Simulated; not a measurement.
## CF3: geometry relaxation (part 1 of 2)

The run: geometry relaxation of CF3 (molecule in a box, 4 atoms in the cell). Method and program: DFT r2SCAN, scalar-relativistic, plane waves, PAW, spin-polarised.

It belongs to a series of runs on one base structure; here: gas reference in a box of 15 x 15.5 x 16 A. Figures and captions count atoms from 1; the log counts them from 0 in places.

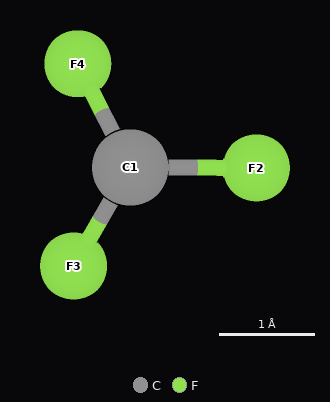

Fig. 1: The starting structure (ball-and-stick view of the molecule without its box, seen on its broad side; atoms are numbered from 1 in the order of the input).

The input:
```yaml
crystal:
  lattice:
    - [15.0, 0.0, 0.0]
    - [0.0, 15.5, 0.0]
    - [0.0, 0.0, 16.0]
  atoms:
    - { symbol: C, position: [0.4991718606, 0.5007478933, 0.476551839], spin: 1.0 }
    - { symbol: F, position: [0.5852339779, 0.4985063852, 0.5066003243] }
    - { symbol: F, position: [0.4587383401, 0.5690427637, 0.5063300682] }
    - { symbol: F, position: [0.4568558214, 0.4317029579, 0.5105177685] }
  symmetry: { detect: false }
basis:
  ecutwfc: 500
kpoints:
  mp_grid: { grid: [1, 1, 1] }
hamiltonian:
  xc: r2scan
scf:
  occupations: { method: gaussian, width: 0.005 }
output:
  forces: true
  eigenvalues: true
  populations: true
magnetization:
  spin_polarized: true
relax:
  adjacent_minimum: "off"
  f_tol: 0.01
  max_steps: 80
```

Hardware: 8 threads of an x86-64 CPU, shared host.

Launched with:
```bash
dft run input.yaml --threads 8 --pin off --max-ram 22528MiB --backend cpu --events-out ev --progress --plain --runs-dir out
```

Log:
```
Engine: dft, x86_64-unknown-linux-gnu
Pseudopotentials: kind: paw
Pseudopotential: C, paw, valence charge 4, recommended cutoff 500 eV (meta_gga), C.paw
Pseudopotential: F, paw, valence charge 7, recommended cutoff 500 eV (meta_gga), F.paw
Functional definition: r2SCAN
  parameter k0 = 0.174
  parameter k1 = 0.065
  parameter a1 = 4.9479
  exchange = r2scan_x(k0 = k0, k1 = k1, a1 = a1)
  correlation = r2scan_c
Crystal: 4 atoms, lattice volume = 3720.000 Å³
Basis set: ecut = 500 eV, 94389 PW (Γ), exchange–correlation on 480×480×480 points (64 copies of the dense FFT grid, shifted against one another)
Bands: 17, of which v1, the nominal top of the filled ones, is band 13 counted from 1 (12 counted from 0)
Symmetry: 1 space group operations
k-points: 1
Non-local potential: C, projectors of the file, l = 0: 2, l = 1: 2, l = 2: 1
Non-local potential: F, projectors of the file, l = 0: 2, l = 1: 2, l = 2: 1
PAW form: soft (Blöchl's): semilocal exchange-correlation on the pseudo side does not see the compensation charge
PAW frozen core: C, regenerated for the run's functional (the file was generated under x = pbe(κ = 0.804, μ = 0.2195149727645171), c = pbe(β = 0.06672455060314922))
PAW frozen core: F, regenerated for the run's functional (the file was generated under x = pbe(κ = 0.804, μ = 0.2195149727645171), c = pbe(β = 0.06672455060314922))
PAW one-centre angular grid: C, 302 points (default); XC on 239 of its mesh's 2573 points in the sphere
PAW one-centre angular grid: F, 302 points (default); XC on 160 Gauss nodes
Initial density: superposition of atomic densities (neutral atoms: chi_scale 0, normalization atom)
Starting moments: Σ|m| = 1 μB on 1 of 4 sites
Initial wavefunctions: pseudopotential atomic-orbital guess
Functional: x = r2scan, c = r2scan; τ floored in thin density (d = 2e-4 eV/Å³)
SCF iter   1: F=—  HF=-2677.412527 eV  |F-HF|=—  |Δ(HF+E_count)|=         —  Δρ=7.60e-3 (↑7.60e-3 ↓6.25e-3)  dr2=3.62e0  dr2_τ=9.72e-2  dr2_m=3.28e-1  M=1.000 μB ∫|m|=1.045 μB  β_m=0.30  ethr=3.10e-3  ⟨swp⟩=11.0  Hψ=241  notcnv=0
preconditioner: auto → Resta (q_TF=auto, 1.185 Å⁻¹)  ε∞=1.0  [insulator: Δε(μ)=1.220 eV  Ē_g=14.064 eV  σ=0.005 eV  W_gap=1.00  n_scr=94 (ndim 8)  ℏωp=2.7 eV  f_vac=0.963  D(μ)=0.00/eV (n_scr^D=0)  ε∞_Penn≈1.0  vacuum switching on, ρ_ref=1.4e-2 e/Å³]
spin=Collinear: Resta preconditioning applied to the charge; magnetization (m = ρ↑ − ρ↓) channel mixes plain (no charge-response kernel on spin).
SCF iter   2: F=—  HF=-2676.849516 eV  |F-HF|=—  |Δ(HF+E_count)|=   5.63e-1  Δρ=4.22e-3 (↑4.22e-3 ↓3.56e-3)  dr2=3.74e-1  dr2_τ=3.07e-2  dr2_m=1.88e-1  M=1.000 μB ∫|m|=1.048 μB  β_m=0.30  ethr=3.10e-3  ⟨swp⟩=3.0  Hψ=87  notcnv=0  defer=1  κ⁻¹=1.0e0(r=1)
SCF iter   3: F=—  HF=-2677.024244 eV  |F-HF|=—  |Δ(HF+E_count)|=   1.75e-1  Δρ=2.78e-3 (↑2.78e-3 ↓2.56e-3)  dr2=1.16e-1  dr2_τ=8.48e-3  dr2_m=1.06e-1  M=1.000 μB ∫|m|=1.048 μB  β_m=0.30  ethr=1.50e-3  ⟨swp⟩=3.0  Hψ=68  notcnv=0  defer=1  κ⁻¹=1.1e-2(r=2)
SCF iter   4: F=—  HF=-2677.137327 eV  |F-HF|=—  |Δ(HF+E_count)|=   1.13e-1  Δρ=1.37e-3 (↑1.29e-3 ↓1.37e-3)  dr2=2.01e-3  dr2_τ=1.15e-3  dr2_m=5.88e-2  M=1.000 μB ∫|m|=1.046 μB  β_m=0.30  ethr=4.62e-4  ⟨swp⟩=5.5  Hψ=72  notcnv=0  defer=1  κ⁻¹=2.5e-4(r=3)
SCF iter   5: F=—  HF=-2677.190180 eV  |F-HF|=—  |Δ(HF+E_count)|=   5.29e-2  Δρ=1.02e-3 (↑9.95e-4 ↓1.02e-3)  dr2=9.07e-4  dr2_τ=7.02e-4  dr2_m=3.42e-2  M=1.000 μB ∫|m|=1.046 μB  β_m=0.30  ethr=8.03e-6  ⟨swp⟩=5.0  Hψ=114  notcnv=0  defer=1  κ⁻¹=1.6e-4(r=4)
SCF iter   6: F=—  HF=-2677.222560 eV  |F-HF|=—  |Δ(HF+E_count)|=   3.24e-2  Δρ=7.75e-4 (↑7.72e-4 ↓7.75e-4)  dr2=1.96e-4  dr2_τ=4.42e-4  dr2_m=2.03e-2  M=1.000 μB ∫|m|=1.046 μB  β_m=0.30  ethr=3.63e-6  ⟨swp⟩=5.0  Hψ=101  notcnv=0  defer=1  κ⁻¹=2.4e-5(r=5)
SCF iter   7: F=—  HF=-2677.242574 eV  |F-HF|=—  |Δ(HF+E_count)|=   2.00e-2  Δρ=5.98e-4 (↑5.95e-4 ↓5.98e-4)  dr2=1.06e-4  dr2_τ=2.70e-4  dr2_m=1.21e-2  M=1.000 μB ∫|m|=1.047 μB  β_m=0.30  ethr=7.84e-7  ⟨swp⟩=4.0  Hψ=108  notcnv=0  defer=1  κ⁻¹=7.9e-6(r=6)
SCF iter   8: F=—  HF=-2677.254786 eV  |F-HF|=—  |Δ(HF+E_count)|=   1.22e-2  Δρ=4.65e-4 (↑4.61e-4 ↓4.65e-4)  dr2=2.15e-4  dr2_τ=1.68e-4  dr2_m=7.24e-3  M=1.000 μB ∫|m|=1.048 μB  β_m=0.30  ethr=4.24e-7  ⟨swp⟩=4.0  Hψ=96  notcnv=0  defer=1  κ⁻¹=5.1e-7(r=7)
SCF iter   9: F=—  HF=-2677.262127 eV  |F-HF|=—  |Δ(HF+E_count)|=   7.34e-3  Δρ=3.66e-4 (↑3.66e-4 ↓3.62e-4)  dr2=6.69e-4  dr2_τ=1.04e-4  dr2_m=4.36e-3  M=1.000 μB ∫|m|=1.049 μB  β_m=0.30  ethr=4.24e-7  ⟨swp⟩=5.0  Hψ=101  notcnv=0  defer=1  κ⁻¹=9.6e-9(r=8)
SCF iter  10: F=—  HF=-2677.266731 eV  |F-HF|=—  |Δ(HF+E_count)|=   4.60e-3  Δρ=3.13e-4 (↑3.13e-4 ↓3.11e-4)  dr2=3.18e-3  dr2_τ=7.06e-5  dr2_m=2.60e-3  M=1.000 μB ∫|m|=1.050 μB  β_m=0.30  ethr=4.24e-7  ⟨swp⟩=4.5  Hψ=103  notcnv=0  defer=1  κ⁻¹=9.7e-8(r=8)
SCF iter  11: F=—  HF=-2677.268923 eV  |F-HF|=—  |Δ(HF+E_count)|=   2.19e-3  Δρ=2.36e-4 (↑2.36e-4 ↓2.34e-4)  dr2=1.79e-4  dr2_τ=8.02e-5  dr2_m=1.84e-3  M=1.000 μB ∫|m|=1.051 μB  β_m=0.30  ethr=4.24e-7  ⟨swp⟩=6.0  Hψ=104  notcnv=0  defer=1  κ⁻¹=3.0e-7(r=8)
SCF iter  12: F=—  HF=-2677.270703 eV  |F-HF|=—  |Δ(HF+E_count)|=   1.78e-3  Δρ=1.84e-4 (↑1.84e-4 ↓1.80e-4)  dr2=3.16e-5  dr2_τ=2.59e-5  dr2_m=1.12e-3  M=1.000 μB ∫|m|=1.052 μB  β_m=0.30  ethr=4.24e-7  ⟨swp⟩=4.5  Hψ=91  notcnv=0  defer=1  κ⁻¹=5.6e-6(r=8)
SCF iter  13: F=—  HF=-2677.271678 eV  |F-HF|=—  |Δ(HF+E_count)|=   9.74e-4  Δρ=1.42e-4 (↑1.42e-4 ↓1.41e-4)  dr2=3.45e-5  dr2_τ=1.56e-5  dr2_m=6.79e-4  M=1.000 μB ∫|m|=1.053 μB  β_m=1.20  ethr=1.26e-7  ⟨swp⟩=5.5  Hψ=102  notcnv=0  defer=1
Mixer restart at iter 13: flushing history
spin-set hold released at iteration 13 (site moments contracting): the magnetisation degrees of freedom join the quasi-Newton model from the next iteration; the mixer history was flushed
SCF iter  14: F=—  HF=-2677.273222 eV  |F-HF|=—  |Δ(HF+E_count)|=   1.54e-3  Δρ=3.53e-5 (↑3.20e-5 ↓3.53e-5)  dr2=7.59e-5  dr2_τ=2.13e-6  dr2_m=2.23e-5  M=1.000 μB ∫|m|=1.055 μB  β_m=1.20  ethr=1.26e-7  ⟨swp⟩=7.0  Hψ=121  notcnv=0  defer=1  κ⁻¹=1.0e0(r=1)
SCF iter  15: F=—  HF=-2677.273264 eV  |F-HF|=—  |Δ(HF+E_count)|=   4.16e-5  Δρ=1.32e-5 (↑1.32e-5 ↓1.31e-5)  dr2=1.44e-5  dr2_τ=4.29e-7  dr2_m=1.17e-6  M=1.000 μB ∫|m|=1.055 μB  β_m=1.20  ethr=1.26e-7  ⟨swp⟩=4.5  Hψ=77  notcnv=0  defer=1  κ⁻¹=9.7e-2(r=2)
SCF iter  16: F=—  HF=-2677.273314 eV  |F-HF|=—  |Δ(HF+E_count)|=   5.03e-5  Δρ=7.92e-6 (↑6.28e-6 ↓7.92e-6)  dr2=3.99e-6  dr2_τ=7.17e-8  dr2_m=7.78e-8  M=1.000 μB ∫|m|=1.056 μB  β_m=1.20  ethr=5.77e-8  ⟨swp⟩=5.5  Hψ=74  notcnv=0  defer=1  κ⁻¹=5.8e-3(r=3)
SCF iter  17: F=—  HF=-2677.273352 eV  |F-HF|=—  |Δ(HF+E_count)|=   3.80e-5  Δρ=2.54e-6 (↑2.44e-6 ↓2.54e-6)  dr2=4.11e-7  dr2_τ=1.07e-8  dr2_m=1.64e-8  M=1.000 μB ∫|m|=1.056 μB  β_m=1.20  ethr=1.00e-8  ⟨swp⟩=17.0  Hψ=239  notcnv=0  κ⁻¹=1.1e-3(r=4)
SCF iter  18: F=-2677.273365 eV  HF=-2677.273362 eV  |F-HF|=2.97e-6  |Δ(HF+E_count)|=   1.00e-5  Δρ=9.28e-7 (↑9.05e-7 ↓9.28e-7)  dr2=6.16e-8  dr2_τ=1.68e-9  dr2_m=2.62e-9  M=1.000 μB ∫|m|=1.056 μB  ethr=1.64e-9  ⟨swp⟩=12.0  Hψ=195  notcnv=0
SCF 1 converged in 18 iterations: F = -2677.273365 eV  dr2 = 6.16e-8
  greatest PAW one-centre occupation: 0.939 electrons in one spin orbital (limit 2), on the F atom at site 2 (counted from 0), in its partial waves of l = 0
relax step   1: F+E_penalty+E_count = -2677.27336505 eV  Δ(F+E_penalty+E_count) = +0.000e0 eV  max|allowed force component| = 3.267e0 eV/Å  Δτ_max = 0.0000 Å  (18 SCF iters, dr2 threshold 2.50e-6 eV, accepted)
Initial density: handed on by an earlier stage of this run
Starting moments: Σ|m| = 1 μB on 1 of 4 sites; this step starts from the density that it was given
Initial wavefunctions: those handed on with the density
iter 1 solved again at ethr=3.11e-4 eV; its pass at ethr=3.10e-3 eV (dr2=7.77e-2 eV) is discarded
SCF iter   1: F=—  HF=-2677.441380 eV  |F-HF|=—  |Δ(HF+E_count)|=         —  Δρ=1.54e-3 (↑1.54e-3 ↓9.24e-4)  dr2=7.74e-2  dr2_τ=5.95e-2  dr2_m=1.74e-2  M=1.000 μB ∫|m|=1.056 μB  β_m=1.20  ethr=3.11e-4  ⟨swp⟩=3.5  Hψ=168  notcnv=0  defer=1
preconditioner: auto → Resta (q_TF=auto, 1.185 Å⁻¹)  ε∞=1.0  [insulator: Δε(μ)=3.901 eV  Ē_g=13.223 eV  σ=0.005 eV  W_gap=1.00  n_scr=94 (ndim 8)  ℏωp=2.7 eV  f_vac=0.968  D(μ)=0.00/eV (n_scr^D=0)  ε∞_Penn≈1.0  vacuum switching on, ρ_ref=1.3e-2 e/Å³]
spin=Collinear: Resta preconditioning applied to the charge; magnetization (m = ρ↑ − ρ↓) channel mixes plain (no charge-response kernel on spin).
SCF iter   2: F=—  HF=-2677.437817 eV  |F-HF|=—  |Δ(HF+E_count)|=   3.56e-3  Δρ=7.41e-4 (↑6.68e-4 ↓7.41e-4)  dr2=2.02e-2  dr2_τ=8.79e-4  dr2_m=2.69e-4  M=1.000 μB ∫|m|=1.058 μB  β_m=1.20  ethr=3.10e-4  ⟨swp⟩=4.0  Hψ=74  notcnv=0  defer=1  κ⁻¹=1.0e0(r=1)
SCF iter   3: F=—  HF=-2677.438740 eV  |F-HF|=—  |Δ(HF+E_count)|=   9.23e-4  Δρ=4.54e-4 (↑4.54e-4 ↓4.48e-4)  dr2=6.52e-3  dr2_τ=3.05e-4  dr2_m=1.23e-5  M=1.000 μB ∫|m|=1.057 μB  β_m=1.20  ethr=8.10e-5  ⟨swp⟩=4.5  Hψ=61  notcnv=0  defer=1  κ⁻¹=4.1e-2(r=2)
SCF iter   4: F=—  HF=-2677.440617 eV  |F-HF|=—  |Δ(HF+E_count)|=   1.88e-3  Δρ=1.57e-4 (↑1.54e-4 ↓1.57e-4)  dr2=4.95e-4  dr2_τ=4.69e-5  dr2_m=1.24e-5  M=1.000 μB ∫|m|=1.055 μB  β_m=1.20  ethr=2.61e-5  ⟨swp⟩=5.0  Hψ=82  notcnv=0  defer=1  κ⁻¹=5.7e-3(r=3)
SCF iter   5: F=—  HF=-2677.441185 eV  |F-HF|=—  |Δ(HF+E_count)|=   5.67e-4  Δρ=7.06e-5 (↑7.06e-5 ↓6.78e-5)  dr2=1.17e-4  dr2_τ=9.36e-6  dr2_m=6.41e-7  M=1.000 μB ∫|m|=1.056 μB  β_m=1.20  ethr=1.98e-6  ⟨swp⟩=5.5  Hψ=88  notcnv=0  defer=1  κ⁻¹=8.4e-4(r=4)
SCF iter   6: F=—  HF=-2677.441308 eV  |F-HF|=—  |Δ(HF+E_count)|=   1.23e-4  Δρ=1.74e-5 (↑1.54e-5 ↓1.74e-5)  dr2=9.18e-6  dr2_τ=5.51e-7  dr2_m=3.71e-7  M=1.000 μB ∫|m|=1.056 μB  β_m=1.20  ethr=4.68e-7  ⟨swp⟩=8.0  Hψ=94  notcnv=0  defer=1  κ⁻¹=1.3e-4(r=5)
SCF iter   7: F=-2677.441323 eV  HF=-2677.441324 eV  |F-HF|=1.15e-6  |Δ(HF+E_count)|=   1.61e-5  Δρ=5.57e-6 (↑5.57e-6 ↓5.19e-6)  dr2=1.18e-6  dr2_τ=5.23e-8  dr2_m=2.12e-8  M=1.000 μB ∫|m|=1.056 μB  ethr=3.67e-8  ⟨swp⟩=15.5  Hψ=252  notcnv=0
SCF 2 converged in 7 iterations: F = -2677.441323 eV  dr2 = 1.18e-6
relax step   2: F+E_penalty+E_count = -2677.44132292 eV  Δ(F+E_penalty+E_count) = -1.680e-1 eV  max|allowed force component| = 1.271e0 eV/Å  Δτ_max = 0.0738 Å  (7 SCF iters, dr2 threshold 1.00e-4 eV, accepted)
SCF iter   1: F=—  HF=-2677.448033 eV  |F-HF|=—  |Δ(HF+E_count)|=         —  Δρ=4.85e-4 (↑4.85e-4 ↓4.64e-4)  dr2=9.99e-3  dr2_τ=1.50e-2  dr2_m=3.88e-4  M=1.000 μB ∫|m|=1.054 μB  β_m=1.20  ethr=2.86e-4  ⟨swp⟩=4.0  Hψ=106  notcnv=0  defer=1
preconditioner: auto → Resta (q_TF=auto, 1.185 Å⁻¹)  ε∞=1.0  [insulator: Δε(μ)=3.866 eV  Ē_g=13.373 eV  σ=0.005 eV  W_gap=1.00  n_scr=94 (ndim 8)  ℏωp=2.7 eV  f_vac=0.968  D(μ)=0.00/eV (n_scr^D=0)  ε∞_Penn≈1.0  vacuum switching on, ρ_ref=1.3e-2 e/Å³]
spin=Collinear: Resta preconditioning applied to the charge; magnetization (m = ρ↑ − ρ↓) channel mixes plain (no charge-response kernel on spin).
SCF iter   2: F=—  HF=-2677.472269 eV  |F-HF|=—  |Δ(HF+E_count)|=   2.42e-2  Δρ=3.06e-4 (↑3.06e-4 ↓3.04e-4)  dr2=2.93e-3  dr2_τ=1.24e-4  dr2_m=9.72e-6  M=1.000 μB ∫|m|=1.055 μB  β_m=1.20  ethr=4.00e-5  ⟨swp⟩=5.0  Hψ=98  notcnv=0  defer=1  κ⁻¹=1.0e0(r=1)
SCF iter   3: F=—  HF=-2677.472533 eV  |F-HF|=—  |Δ(HF+E_count)|=   2.64e-4  Δρ=1.68e-4 (↑1.65e-4 ↓1.68e-4)  dr2=6.09e-4  dr2_τ=4.17e-5  dr2_m=1.92e-6  M=1.000 μB ∫|m|=1.055 μB  β_m=1.20  ethr=1.17e-5  ⟨swp⟩=3.5  Hψ=69  notcnv=0  defer=1  κ⁻¹=5.6e-2(r=2)
SCF iter   4: F=—  HF=-2677.472951 eV  |F-HF|=—  |Δ(HF+E_count)|=   4.18e-4  Δρ=6.48e-5 (↑6.48e-5 ↓6.45e-5)  dr2=8.50e-5  dr2_τ=7.89e-6  dr2_m=2.44e-7  M=1.000 μB ∫|m|=1.054 μB  β_m=1.20  ethr=2.43e-6  ⟨swp⟩=7.5  Hψ=89  notcnv=0  defer=1  κ⁻¹=3.8e-3(r=3)
SCF iter   5: F=—  HF=-2677.473072 eV  |F-HF|=—  |Δ(HF+E_count)|=   1.21e-4  Δρ=2.40e-5 (↑2.36e-5 ↓2.40e-5)  dr2=1.24e-5  dr2_τ=1.26e-6  dr2_m=1.36e-7  M=1.000 μB ∫|m|=1.054 μB  β_m=1.20  ethr=3.40e-7  ⟨swp⟩=16.0  Hψ=223  notcnv=0  κ⁻¹=8.5e-4(r=4)
SCF iter   6: F=-2677.473105 eV  HF=-2677.473103 eV  |F-HF|=2.24e-6  |Δ(HF+E_count)|=   3.06e-5  Δρ=5.63e-6 (↑5.63e-6 ↓5.53e-6)  dr2=8.46e-7  dr2_τ=7.41e-8  dr2_m=1.57e-8  M=1.000 μB ∫|m|=1.054 μB  ethr=4.95e-8  ⟨swp⟩=9.5  Hψ=217  notcnv=0
SCF 3 converged in 6 iterations: F = -2677.473105 eV  dr2 = 8.46e-7
relax step   3: F+E_penalty+E_count = -2677.47310534 eV  Δ(F+E_penalty+E_count) = -3.178e-2 eV  max|allowed force component| = 3.014e-1 eV/Å  Δτ_max = 0.0224 Å  (6 SCF iters, dr2 threshold 1.00e-4 eV, accepted)
```

Timing: the r2SCAN relaxation behind this (4 atoms in its input) took 2.3 min of wall time on 8 threads (processor not recorded). The program was a development build.
